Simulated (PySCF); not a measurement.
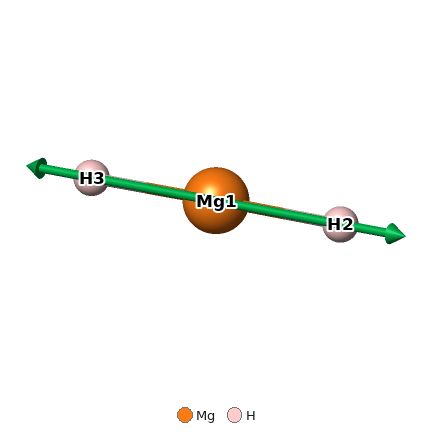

The double arrow shows the direction of the transition dipole to excited singlet state 6 (its length means nothing). The geometry was computed by an optimisation with PBE0-D3(BJ)/def2-TZVP. No frequency run is at hand to confirm it as a minimum. Properties computed with TDDFT ωB97X-D/aug-cc-pVTZ, vertical, gas phase, core orbitals frozen in the response (PySCF 2.14.0).

How is the transition polarised?

Answer. Along the molecular axis.

Give its energy, strength and character.

Answer. 6.99 eV (177 nm), oscillator strength 0.52, mainly HOMO → LUMO+6 (weight 0.61); transition dipole 4.44 D.

Run time: the TDDFT wB97X-D/aug-cc-pVTZ run behind this (3 atoms in its input) took 2.8 s (wall time) on one thread of Arm Neoverse V1, with a peak memory of 0.31 GiB. The host was shared with other jobs.
